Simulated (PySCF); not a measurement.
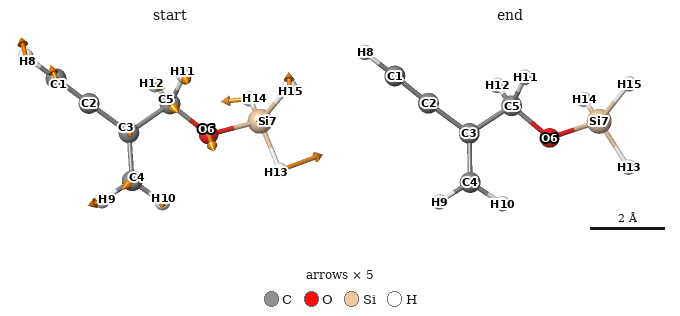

The structure of C5H8OSi before (left) and after (right) a relaxation, at one scale. The orange arrows give the displacements, magnified 5 times.

The picture is a ball-and-stick view, seen at a tilt.

The start comes from GFN2-xTB. Its atoms were then displaced at random by about 0.01 Å.

These are results of PBE0-D3(BJ)/def2-SVP geometry optimisation, gas phase (PySCF), not measurements. 

> What changed between the two?

The largest move after the best rigid fit is that of H13, 0.29 Å. Largest moves by element: H 0.29 Å, O 0.14 Å, C 0.10 Å, Si 0.02 Å. Some distances before and after: Si7–H13 1.433 → 1.487 Å, C1–C2 1.168 → 1.214 Å, Si7–H14 1.450 → 1.496 Å, O6–Si7 1.632 → 1.667 Å. Bond angles that change, for instance: O6–Si7–H13 97.7° → 106.2°, C5–O6–Si7 129.9° → 124.1°, C3–C4–H10 124.5° → 119.5°. After 6 geometry steps the energy has fallen by 37.4 kJ/mol. Cost: 2.9 min on 1 thread of Intel(R) Xeon(R) Processor @ 2.50GHz, with other jobs on the host.
